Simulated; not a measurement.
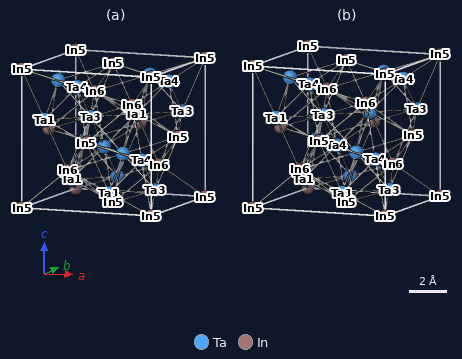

The structure of crystalline Ta$_{2}$In (built on the cubic Laves (C15)_227 type) (coarse preliminary run) before (left) and after (right) a relaxation, at one scale.

Style: ball-and-stick. Shown: the conventional cell (4 times the calculation's cell), slightly off an axis. Lengths and directions refer to the drawn axes.

Case: cubic Laves (C15) type (Fd-3m, No. 227).

All numbers below come from DFT PBE, scalar-relativistic, plane waves, PAW. Settings: plane-wave cutoff 420 eV; k-point mesh 4 × 4 × 4; occupations gaussian; smearing width 0.1 eV; no spin polarisation; cell and atoms relaxed; force threshold 0.04 eV/Å; at most 70 steps.

Summarise the run.

The energy falls by 38.4 meV per atom in 2 accepted moves (4 points after the start). All forces vanish by symmetry, so only the cell relaxes. The pressure goes from 9.87 to −0.01 GPa. The line search rejected the trial step at point 1 of the run. The SCF was repeated once at an unchanged geometry on a basis and grid sized afresh for the cell, which shifted the energy by 0.5 meV per atom at most. The atoms keep their places relative to the cell (all moves are under 0.005 Å). The drawn cell changes as follows: a = b = c 7.745 → 7.918 Å (+2.2 %); the volume changes by +6.8 %. Some distances before and after: In–In 3.354 → 3.429 Å, In–Ta 3.211 → 3.283 Å, Ta–Ta 2.738 → 2.799 Å. The space group stays Fd-3m (No. 227). Cost: 15 s on 1 thread of Arm Neoverse V2 (shared host), peak memory 0.4 GiB.
